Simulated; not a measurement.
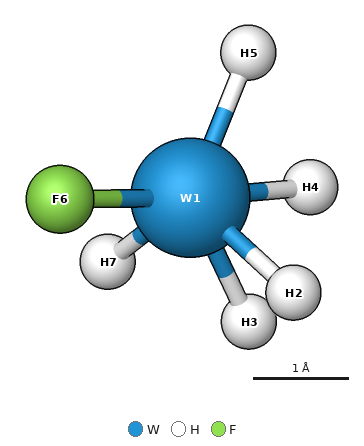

Fig. 1: The structure as given in the input (ball-and-stick view, seen at a tilt; atoms are numbered from 1 in the order of the input). Sticks mark near contacts.

Molecular dynamics, with input and output: WH$_{5}$F (part 1 of 5)

- system: WH$_{5}$F
- method: RKS B3LYP-D4/def2-SVPD

It belongs to a series of runs on one base structure; here: dynamics from the highest image of the converged band. Figures and captions count atoms from 1; the log counts them from 0 in places.

### Output
```
Engine: dft, x86_64-unknown-linux-gnu
Functional definition: B3LYP
  parameter a0 = 0.2
  parameter ax = 0.72
  parameter ac = 0.81
  exchange = (1 - a0 - ax)*slater_x + ax*b88_x + a0*exact_x
  correlation = (1 - ac)*vwn_rpa_c + ac*lyp_c
861 factors; their error is unknown
mean field evaluation 1: about -4618.3010 eV, gradient 3.8e1 eV
mean field evaluation 2: about -4604.2104 eV, gradient 1.0e2 eV
mean field evaluation 4: about -4621.0114 eV, gradient 3.3e0 eV
mean field evaluation 8: about -4621.0310 eV, gradient 1.3e-1 eV
mean field evaluation 16: about -4621.0753 eV, gradient 4.8e-5 eV
mean field -4621.07531165 eV, -169.8213854257 hartree, gradient 4.8e-5 eV, S^2 0.000000; 0 other end points of the search recorded, 0 dependent functions left out
the calculation of the forces begins
reference -4621.07556611 eV, -169.8213947769 hartree; 14, 14 occupied and 84, 84 virtual orbitals, 861 factors
md step     0: t =     0.00 fs  T =   100.0 K  F+E_penalty+E_count = -4621.25293181 eV  E_kin = 0.064630 eV  conserved = -4621.18830181 eV  (29 SCF iters)
these checks for a lower state are left out or cut short: starts, cluster_reference, orbital_swaps, neighbouring_geometries, increment
861 factors; their error is unknown
mean field -4621.07373042 eV, -169.8213273168 hartree, gradient 1.7e-5 eV, S^2 0.000000; 0 other end points of the search recorded, 0 dependent functions left out
the calculation of the forces begins
reference -4621.07398479 eV, -169.8213366645 hartree; 14, 14 occupied and 84, 84 virtual orbitals, 861 factors
md step     1: t =     0.50 fs  T =    97.7 K  F+E_penalty+E_count = -4621.25141542 eV  E_kin = 0.063123 eV  conserved = -4621.18829245 eV  (36 SCF iters, 7 dispersion substeps)
[... from here on the SCF iterations and repeated set-up lines of each step are left out, up to the last step ...]
md step     2: t =     1.00 fs  T =    91.1 K  F+E_penalty+E_count = -4621.24715229 eV  E_kin = 0.058894 eV  conserved = -4621.18825784 eV  (37 SCF iters, 7 dispersion substeps)
md step     3: t =     1.50 fs  T =    81.2 K  F+E_penalty+E_count = -4621.24070700 eV  E_kin = 0.052505 eV  conserved = -4621.18820236 eV  (37 SCF iters, 7 dispersion substeps)
md step     4: t =     2.00 fs  T =    69.4 K  F+E_penalty+E_count = -4621.23297139 eV  E_kin = 0.044837 eV  conserved = -4621.18813416 eV  (36 SCF iters, 7 dispersion substeps)
md step     5: t =     2.50 fs  T =    57.2 K  F+E_penalty+E_count = -4621.22503444 eV  E_kin = 0.036970 eV  conserved = -4621.18806418 eV  (36 SCF iters, 7 dispersion substeps)
md step     6: t =     3.00 fs  T =    46.4 K  F+E_penalty+E_count = -4621.21800969 eV  E_kin = 0.030006 eV  conserved = -4621.18800410 eV  (36 SCF iters, 7 dispersion substeps)
md step     7: t =     3.50 fs  T =    38.5 K  F+E_penalty+E_count = -4621.21284983 eV  E_kin = 0.024885 eV  conserved = -4621.18796447 eV  (37 SCF iters, 7 dispersion substeps)
md step     8: t =     4.00 fs  T =    34.4 K  F+E_penalty+E_count = -4621.21018259 eV  E_kin = 0.022230 eV  conserved = -4621.18795212 eV  (37 SCF iters, 7 dispersion substeps)
md step     9: t =     4.50 fs  T =    34.4 K  F+E_penalty+E_count = -4621.21020391 eV  E_kin = 0.022235 eV  conserved = -4621.18796876 eV  (38 SCF iters, 7 dispersion substeps)
md step    10: t =     5.00 fs  T =    38.1 K  F+E_penalty+E_count = -4621.21265156 eV  E_kin = 0.024641 eV  conserved = -4621.18801073 eV  (37 SCF iters, 7 dispersion substeps)
md step    11: t =     5.50 fs  T =    44.6 K  F+E_penalty+E_count = -4621.21686334 eV  E_kin = 0.028794 eV  conserved = -4621.18806946 eV  (38 SCF iters, 7 dispersion substeps)
md step    12: t =     6.00 fs  T =    52.3 K  F+E_penalty+E_count = -4621.22190692 eV  E_kin = 0.033773 eV  conserved = -4621.18813424 eV  (37 SCF iters, 7 dispersion substeps)
md step    13: t =     6.50 fs  T =    59.7 K  F+E_penalty+E_count = -4621.22674884 eV  E_kin = 0.038555 eV  conserved = -4621.18819418 eV  (36 SCF iters, 7 dispersion substeps)
md step    14: t =     7.00 fs  T =    65.3 K  F+E_penalty+E_count = -4621.23042867 eV  E_kin = 0.042189 eV  conserved = -4621.18823983 eV  (35 SCF iters, 7 dispersion substeps)
md step    15: t =     7.50 fs  T =    68.0 K  F+E_penalty+E_count = -4621.23220859 eV  E_kin = 0.043944 eV  conserved = -4621.18826486 eV  (36 SCF iters, 7 dispersion substeps)
md step    16: t =     8.00 fs  T =    67.2 K  F+E_penalty+E_count = -4621.23167629 eV  E_kin = 0.043410 eV  conserved = -4621.18826648 eV  (31 SCF iters, 7 dispersion substeps)
md step    17: t =     8.50 fs  T =    62.7 K  F+E_penalty+E_count = -4621.22879266 eV  E_kin = 0.040548 eV  conserved = -4621.18824507 eV  (35 SCF iters, 7 dispersion substeps)
md step    18: t =     9.00 fs  T =    55.2 K  F+E_penalty+E_count = -4621.22388530 eV  E_kin = 0.035681 eV  conserved = -4621.18820437 eV  (35 SCF iters, 7 dispersion substeps)
md step    19: t =     9.50 fs  T =    45.6 K  F+E_penalty+E_count = -4621.21759236 eV  E_kin = 0.029442 eV  conserved = -4621.18815013 eV  (34 SCF iters, 7 dispersion substeps)
md step    20: t =    10.00 fs  T =    35.1 K  F+E_penalty+E_count = -4621.21076901 eV  E_kin = 0.022679 eV  conserved = -4621.18808999 eV  (35 SCF iters, 7 dispersion substeps)
md step    21: t =    10.50 fs  T =    25.3 K  F+E_penalty+E_count = -4621.20436656 eV  E_kin = 0.016334 eV  conserved = -4621.18803225 eV  (36 SCF iters, 7 dispersion substeps)
md step    22: t =    11.00 fs  T =    17.5 K  F+E_penalty+E_count = -4621.19929976 eV  E_kin = 0.011315 eV  conserved = -4621.18798497 eV  (37 SCF iters, 7 dispersion substeps)
md step    23: t =    11.50 fs  T =    12.9 K  F+E_penalty+E_count = -4621.19631809 eV  E_kin = 0.008363 eV  conserved = -4621.18795491 eV  (37 SCF iters, 7 dispersion substeps)
md step    24: t =    12.00 fs  T =    12.3 K  F+E_penalty+E_count = -4621.19589814 eV  E_kin = 0.007952 eV  conserved = -4621.18794652 eV  (36 SCF iters, 7 dispersion substeps)
md step    25: t =    12.50 fs  T =    15.8 K  F+E_penalty+E_count = -4621.19817256 eV  E_kin = 0.010211 eV  conserved = -4621.18796129 eV  (36 SCF iters, 7 dispersion substeps)
md step    26: t =    13.00 fs  T =    23.1 K  F+E_penalty+E_count = -4621.20290690 eV  E_kin = 0.014910 eV  conserved = -4621.18799740 eV  (36 SCF iters, 7 dispersion substeps)
md step    27: t =    13.50 fs  T =    33.2 K  F+E_penalty+E_count = -4621.20952858 eV  E_kin = 0.021479 eV  conserved = -4621.18805000 eV  (36 SCF iters, 7 dispersion substeps)
md step    28: t =    14.00 fs  T =    45.0 K  F+E_penalty+E_count = -4621.21720403 eV  E_kin = 0.029092 eV  conserved = -4621.18811192 eV  (36 SCF iters, 7 dispersion substeps)
md step    29: t =    14.50 fs  T =    56.9 K  F+E_penalty+E_count = -4621.22495324 eV  E_kin = 0.036779 eV  conserved = -4621.18817464 eV  (36 SCF iters, 7 dispersion substeps)
md step    30: t =    15.00 fs  T =    67.4 K  F+E_penalty+E_count = -4621.23178557 eV  E_kin = 0.043556 eV  conserved = -4621.18822941 eV  (36 SCF iters, 7 dispersion substeps)
md step    31: t =    15.50 fs  T =    75.2 K  F+E_penalty+E_count = -4621.23683911 eV  E_kin = 0.048571 eV  conserved = -4621.18826829 eV  (36 SCF iters, 7 dispersion substeps)
md step    32: t =    16.00 fs  T =    79.3 K  F+E_penalty+E_count = -4621.23950598 eV  E_kin = 0.051221 eV  conserved = -4621.18828546 eV  (36 SCF iters, 7 dispersion substeps)
md step    33: t =    16.50 fs  T =    79.3 K  F+E_penalty+E_count = -4621.23952600 eV  E_kin = 0.051248 eV  conserved = -4621.18827756 eV  (37 SCF iters, 7 dispersion substeps)
md step    34: t =    17.00 fs  T =    75.5 K  F+E_penalty+E_count = -4621.23703659 eV  E_kin = 0.048792 eV  conserved = -4621.18824504 eV  (32 SCF iters, 7 dispersion substeps)
md step    35: t =    17.50 fs  T =    68.7 K  F+E_penalty+E_count = -4621.23256546 eV  E_kin = 0.044373 eV  conserved = -4621.18819199 eV  (36 SCF iters, 7 dispersion substeps)
md step    36: t =    18.00 fs  T =    60.1 K  F+E_penalty+E_count = -4621.22696291 eV  E_kin = 0.038837 eV  conserved = -4621.18812626 eV  (37 SCF iters, 7 dispersion substeps)
md step    37: t =    18.50 fs  T =    51.4 K  F+E_penalty+E_count = -4621.22127600 eV  E_kin = 0.033217 eV  conserved = -4621.18805855 eV  (36 SCF iters, 7 dispersion substeps)
md step    38: t =    19.00 fs  T =    44.2 K  F+E_penalty+E_count = -4621.21658003 eV  E_kin = 0.028580 eV  conserved = -4621.18800035 eV  (36 SCF iters, 7 dispersion substeps)
md step    39: t =    19.50 fs  T =    40.0 K  F+E_penalty+E_count = -4621.21379594 eV  E_kin = 0.025834 eV  conserved = -4621.18796213 eV  (37 SCF iters, 7 dispersion substeps)
md step    40: t =    20.00 fs  T =    39.6 K  F+E_penalty+E_count = -4621.21352756 eV  E_kin = 0.025577 eV  conserved = -4621.18795072 eV  (37 SCF iters, 7 dispersion substeps)
md step    41: t =    20.50 fs  T =    43.3 K  F+E_penalty+E_count = -4621.21595499 eV  E_kin = 0.027987 eV  conserved = -4621.18796786 eV  (37 SCF iters, 7 dispersion substeps)
md step    42: t =    21.00 fs  T =    50.7 K  F+E_penalty+E_count = -4621.22080749 eV  E_kin = 0.032798 eV  conserved = -4621.18800980 eV  (37 SCF iters, 7 dispersion substeps)
md step    43: t =    21.50 fs  T =    60.9 K  F+E_penalty+E_count = -4621.22742177 eV  E_kin = 0.039353 eV  conserved = -4621.18806829 eV  (37 SCF iters, 7 dispersion substeps)
md step    44: t =    22.00 fs  T =    72.3 K  F+E_penalty+E_count = -4621.23487074 eV  E_kin = 0.046738 eV  conserved = -4621.18813249 eV  (37 SCF iters, 7 dispersion substeps)
md step    45: t =    22.50 fs  T =    83.5 K  F+E_penalty+E_count = -4621.24213300 eV  E_kin = 0.053942 eV  conserved = -4621.18819106 eV  (37 SCF iters, 7 dispersion substeps)
md step    46: t =    23.00 fs  T =    92.9 K  F+E_penalty+E_count = -4621.24826927 eV  E_kin = 0.060034 eV  conserved = -4621.18823506 eV  (38 SCF iters, 7 dispersion substeps)
md step    47: t =    23.50 fs  T =    99.5 K  F+E_penalty+E_count = -4621.25257123 eV  E_kin = 0.064313 eV  conserved = -4621.18825783 eV  (38 SCF iters, 7 dispersion substeps)
md step    48: t =    24.00 fs  T =   102.8 K  F+E_penalty+E_count = -4621.25466607 eV  E_kin = 0.066410 eV  conserved = -4621.18825653 eV  (37 SCF iters, 7 dispersion substeps)
md step    49: t =    24.50 fs  T =   102.6 K  F+E_penalty+E_count = -4621.25456354 eV  E_kin = 0.066332 eV  conserved = -4621.18823196 eV  (37 SCF iters, 7 dispersion substeps)
md step    50: t =    25.00 fs  T =    99.7 K  F+E_penalty+E_count = -4621.25264622 eV  E_kin = 0.064458 eV  conserved = -4621.18818788 eV  (38 SCF iters, 7 dispersion substeps)
md step    51: t =    25.50 fs  T =    95.1 K  F+E_penalty+E_count = -4621.24960979 eV  E_kin = 0.061479 eV  conserved = -4621.18813049 eV  (37 SCF iters, 7 dispersion substeps)
md step    52: t =    26.00 fs  T =    90.2 K  F+E_penalty+E_count = -4621.24636350 eV  E_kin = 0.058296 eV  conserved = -4621.18806776 eV  (33 SCF iters, 7 dispersion substeps)
md step    53: t =    26.50 fs  T =    86.5 K  F+E_penalty+E_count = -4621.24390428 eV  E_kin = 0.055896 eV  conserved = -4621.18800821 eV  (37 SCF iters, 7 dispersion substeps)
md step    54: t =    27.00 fs  T =    85.4 K  F+E_penalty+E_count = -4621.24318129 eV  E_kin = 0.055221 eV  conserved = -4621.18795982 eV  (38 SCF iters, 7 dispersion substeps)
md step    55: t =    27.50 fs  T =    88.3 K  F+E_penalty+E_count = -4621.24496854 eV  E_kin = 0.057040 eV  conserved = -4621.18792898 eV  (38 SCF iters, 7 dispersion substeps)
md step    56: t =    28.00 fs  T =    95.7 K  F+E_penalty+E_count = -4621.24976324 eV  E_kin = 0.061844 eV  conserved = -4621.18791952 eV  (37 SCF iters, 7 dispersion substeps)
md step    57: t =    28.50 fs  T =   108.0 K  F+E_penalty+E_count = -4621.25772437 eV  E_kin = 0.069792 eV  conserved = -4621.18793223 eV  (37 SCF iters, 7 dispersion substeps)
md step    58: t =    29.00 fs  T =   124.9 K  F+E_penalty+E_count = -4621.26866000 eV  E_kin = 0.080695 eV  conserved = -4621.18796474 eV  (38 SCF iters, 7 dispersion substeps)
md step    59: t =    29.50 fs  T =   145.5 K  F+E_penalty+E_count = -4621.28206458 eV  E_kin = 0.094053 eV  conserved = -4621.18801207 eV  (38 SCF iters, 7 dispersion substeps)
md step    60: t =    30.00 fs  T =   168.9 K  F+E_penalty+E_count = -4621.29719884 eV  E_kin = 0.109132 eV  conserved = -4621.18806726 eV  (37 SCF iters, 7 dispersion substeps)
md step    61: t =    30.50 fs  T =   193.5 K  F+E_penalty+E_count = -4621.31320050 eV  E_kin = 0.125078 eV  conserved = -4621.18812247 eV  (37 SCF iters, 7 dispersion substeps)
md step    62: t =    31.00 fs  T =   218.2 K  F+E_penalty+E_count = -4621.32920990 eV  E_kin = 0.141040 eV  conserved = -4621.18816984 eV  (36 SCF iters, 7 dispersion substeps)
md step    63: t =    31.50 fs  T =   241.8 K  F+E_penalty+E_count = -4621.34449548 eV  E_kin = 0.156293 eV  conserved = -4621.18820256 eV  (37 SCF iters, 9 dispersion substeps)
md step    64: t =    32.00 fs  T =   263.6 K  F+E_penalty+E_count = -4621.35856395 eV  E_kin = 0.170349 eV  conserved = -4621.18821540 eV  (37 SCF iters, 9 dispersion substeps)
md step    65: t =    32.50 fs  T =   283.2 K  F+E_penalty+E_count = -4621.37124297 eV  E_kin = 0.183037 eV  conserved = -4621.18820557 eV  (37 SCF iters, 9 dispersion substeps)
md step    66: t =    33.00 fs  T =   301.0 K  F+E_penalty+E_count = -4621.38272382 eV  E_kin = 0.194550 eV  conserved = -4621.18817343 eV  (38 SCF iters, 9 dispersion substeps)
md step    67: t =    33.50 fs  T =   317.9 K  F+E_penalty+E_count = -4621.39355412 eV  E_kin = 0.205431 eV  conserved = -4621.18812286 eV  (37 SCF iters, 9 dispersion substeps)
md step    68: t =    34.00 fs  T =   335.0 K  F+E_penalty+E_count = -4621.40457399 eV  E_kin = 0.216513 eV  conserved = -4621.18806132 eV  (36 SCF iters, 9 dispersion substeps)
md step    69: t =    34.50 fs  T =   354.0 K  F+E_penalty+E_count = -4621.41679657 eV  E_kin = 0.228797 eV  conserved = -4621.18799916 eV  (37 SCF iters, 9 dispersion substeps)
md step    70: t =    35.00 fs  T =   376.4 K  F+E_penalty+E_count = -4621.43124503 eV  E_kin = 0.243297 eV  conserved = -4621.18794794 eV  (32 SCF iters, 9 dispersion substeps)
md step    71: t =    35.50 fs  T =   403.6 K  F+E_penalty+E_count = -4621.44877121 eV  E_kin = 0.260853 eV  conserved = -4621.18791831 eV  (36 SCF iters, 9 dispersion substeps)
md step    72: t =    36.00 fs  T =   436.3 K  F+E_penalty+E_count = -4621.46989050 eV  E_kin = 0.281973 eV  conserved = -4621.18791769 eV  (35 SCF iters, 9 dispersion substeps)
md step    73: t =    36.50 fs  T =   474.6 K  F+E_penalty+E_count = -4621.49466857 eV  E_kin = 0.306720 eV  conserved = -4621.18794813 eV  (36 SCF iters, 9 dispersion substeps)
md step    74: t =    37.00 fs  T =   517.8 K  F+E_penalty+E_count = -4621.52268826 eV  E_kin = 0.334682 eV  conserved = -4621.18800632 eV  (36 SCF iters, 11 dispersion substeps)
md step    75: t =    37.50 fs  T =   564.8 K  F+E_penalty+E_count = -4621.55310292 eV  E_kin = 0.365019 eV  conserved = -4621.18808415 eV  (37 SCF iters, 11 dispersion substeps)
md step    76: t =    38.00 fs  T =   613.6 K  F+E_penalty+E_count = -4621.58476391 eV  E_kin = 0.396593 eV  conserved = -4621.18817065 eV  (37 SCF iters, 11 dispersion substeps)
md step    77: t =    38.50 fs  T =   662.4 K  F+E_penalty+E_count = -4621.61639167 eV  E_kin = 0.428137 eV  conserved = -4621.18825462 eV  (36 SCF iters, 11 dispersion substeps)
md step    78: t =    39.00 fs  T =   709.3 K  F+E_penalty+E_count = -4621.64675287 eV  E_kin = 0.458426 eV  conserved = -4621.18832653 eV  (36 SCF iters, 11 dispersion substeps)
md step    79: t =    39.50 fs  T =   752.6 K  F+E_penalty+E_count = -4621.67481191 eV  E_kin = 0.486432 eV  conserved = -4621.18837992 eV  (36 SCF iters, 11 dispersion substeps)
md step    80: t =    40.00 fs  T =   791.3 K  F+E_penalty+E_count = -4621.69983494 eV  E_kin = 0.511423 eV  conserved = -4621.18841148 eV  (36 SCF iters, 11 dispersion substeps)
md step    81: t =    40.50 fs  T =   824.7 K  F+E_penalty+E_count = -4621.72143896 eV  E_kin = 0.533017 eV  conserved = -4621.18842196 eV  (36 SCF iters, 13 dispersion substeps)
md step    82: t =    41.00 fs  T =   852.8 K  F+E_penalty+E_count = -4621.73958300 eV  E_kin = 0.551168 eV  conserved = -4621.18841474 eV  (36 SCF iters, 13 dispersion substeps)
md step    83: t =    41.50 fs  T =   875.9 K  F+E_penalty+E_count = -4621.75451278 eV  E_kin = 0.566117 eV  conserved = -4621.18839528 eV  (36 SCF iters, 13 dispersion substeps)
md step    84: t =    42.00 fs  T =   894.8 K  F+E_penalty+E_count = -4621.76667134 eV  E_kin = 0.578301 eV  conserved = -4621.18837015 eV  (37 SCF iters, 13 dispersion substeps)
md step    85: t =    42.50 fs  T =   910.2 K  F+E_penalty+E_count = -4621.77659180 eV  E_kin = 0.588246 eV  conserved = -4621.18834582 eV  (36 SCF iters, 13 dispersion substeps)
md step    86: t =    43.00 fs  T =   922.9 K  F+E_penalty+E_count = -4621.78478817 eV  E_kin = 0.596460 eV  conserved = -4621.18832823 eV  (36 SCF iters, 13 dispersion substeps)
md step    87: t =    43.50 fs  T =   933.5 K  F+E_penalty+E_count = -4621.79165732 eV  E_kin = 0.603336 eV  conserved = -4621.18832171 eV  (36 SCF iters, 13 dispersion substeps)
md step    88: t =    44.00 fs  T =   942.4 K  F+E_penalty+E_count = -4621.79740650 eV  E_kin = 0.609078 eV  conserved = -4621.18832844 eV  (31 SCF iters, 13 dispersion substeps)
md step    89: t =    44.50 fs  T =   949.5 K  F+E_penalty+E_count = -4621.80201490 eV  E_kin = 0.613667 eV  conserved = -4621.18834833 eV  (37 SCF iters, 13 dispersion substeps)
md step    90: t =    45.00 fs  T =   954.4 K  F+E_penalty+E_count = -4621.80523351 eV  E_kin = 0.616855 eV  conserved = -4621.18837894 eV  (35 SCF iters, 13 dispersion substeps)
md step    91: t =    45.50 fs  T =   956.5 K  F+E_penalty+E_count = -4621.80662280 eV  E_kin = 0.618207 eV  conserved = -4621.18841594 eV  (35 SCF iters, 13 dispersion substeps)
md step    92: t =    46.00 fs  T =   954.9 K  F+E_penalty+E_count = -4621.80562165 eV  E_kin = 0.617168 eV  conserved = -4621.18845369 eV  (35 SCF iters, 13 dispersion substeps)
md step    93: t =    46.50 fs  T =   948.7 K  F+E_penalty+E_count = -4621.80163777 eV  E_kin = 0.613152 eV  conserved = -4621.18848623 eV  (35 SCF iters, 13 dispersion substeps)
md step    94: t =    47.00 fs  T =   937.1 K  F+E_penalty+E_count = -4621.79414670 eV  E_kin = 0.605639 eV  conserved = -4621.18850758 eV  (34 SCF iters, 13 dispersion substeps)
md step    95: t =    47.50 fs  T =   919.5 K  F+E_penalty+E_count = -4621.78278959 eV  E_kin = 0.594277 eV  conserved = -4621.18851257 eV  (33 SCF iters, 13 dispersion substeps)
md step    96: t =    48.00 fs  T =   895.8 K  F+E_penalty+E_count = -4621.76745830 eV  E_kin = 0.578961 eV  conserved = -4621.18849763 eV  (33 SCF iters, 13 dispersion substeps)
md step    97: t =    48.50 fs  T =   866.3 K  F+E_penalty+E_count = -4621.74835672 eV  E_kin = 0.559896 eV  conserved = -4621.18846091 eV  (33 SCF iters, 13 dispersion substeps)
md step    98: t =    49.00 fs  T =   831.9 K  F+E_penalty+E_count = -4621.72603028 eV  E_kin = 0.537627 eV  conserved = -4621.18840319 eV  (34 SCF iters, 13 dispersion substeps)
md step    99: t =    49.50 fs  T =   793.8 K  F+E_penalty+E_count = -4621.70135466 eV  E_kin = 0.513026 eV  conserved = -4621.18832818 eV  (34 SCF iters, 13 dispersion substeps)
md step   100: t =    50.00 fs  T =   753.9 K  F+E_penalty+E_count = -4621.67547762 eV  E_kin = 0.487235 eV  conserved = -4621.18824251 eV  (33 SCF iters, 13 dispersion substeps)
md step   101: t =    50.50 fs  T =   714.2 K  F+E_penalty+E_count = -4621.64971438 eV  E_kin = 0.461559 eV  conserved = -4621.18815534 eV  (33 SCF iters, 13 dispersion substeps)
md step   102: t =    51.00 fs  T =   676.7 K  F+E_penalty+E_count = -4621.62540522 eV  E_kin = 0.437329 eV  conserved = -4621.18807667 eV  (34 SCF iters, 13 dispersion substeps)
md step   103: t =    51.50 fs  T =   643.3 K  F+E_penalty+E_count = -4621.60375797 eV  E_kin = 0.415742 eV  conserved = -4621.18801597 eV  (33 SCF iters, 13 dispersion substeps)
md step   104: t =    52.00 fs  T =   615.4 K  F+E_penalty+E_count = -4621.58570198 eV  E_kin = 0.397722 eV  conserved = -4621.18797982 eV  (34 SCF iters, 13 dispersion substeps)
md step   105: t =    52.50 fs  T =   593.9 K  F+E_penalty+E_count = -4621.57178396 eV  E_kin = 0.383813 eV  conserved = -4621.18797085 eV  (34 SCF iters, 13 dispersion substeps)
md step   106: t =    53.00 fs  T =   578.9 K  F+E_penalty+E_count = -4621.56212592 eV  E_kin = 0.374139 eV  conserved = -4621.18798724 eV  (33 SCF iters, 13 dispersion substeps)
md step   107: t =    53.50 fs  T =   570.1 K  F+E_penalty+E_count = -4621.55645238 eV  E_kin = 0.368429 eV  conserved = -4621.18802333 eV  (33 SCF iters, 13 dispersion substeps)
md step   108: t =    54.00 fs  T =   566.5 K  F+E_penalty+E_count = -4621.55417767 eV  E_kin = 0.366107 eV  conserved = -4621.18807106 eV  (33 SCF iters, 13 dispersion substeps)
md step   109: t =    54.50 fs  T =   566.9 K  F+E_penalty+E_count = -4621.55453149 eV  E_kin = 0.366410 eV  conserved = -4621.18812172 eV  (33 SCF iters, 13 dispersion substeps)
md step   110: t =    55.00 fs  T =   570.2 K  F+E_penalty+E_count = -4621.55669559 eV  E_kin = 0.368528 eV  conserved = -4621.18816759 eV  (33 SCF iters, 13 dispersion substeps)
```

Timing: the B3LYP-D4/def2-SVPD dynamics run behind this (7 atoms in its input) took 3.3 min of wall time on 2 threads of AMD EPYC 9R45 (Zen 5), with a peak memory of 0.19 GiB. The command was `dft run input.yaml --threads 2 --pin off --max-ram 3072MiB --backend cpu --events-out ev --progress --plain --runs-dir out`. The host was shared, and the program was a development build.
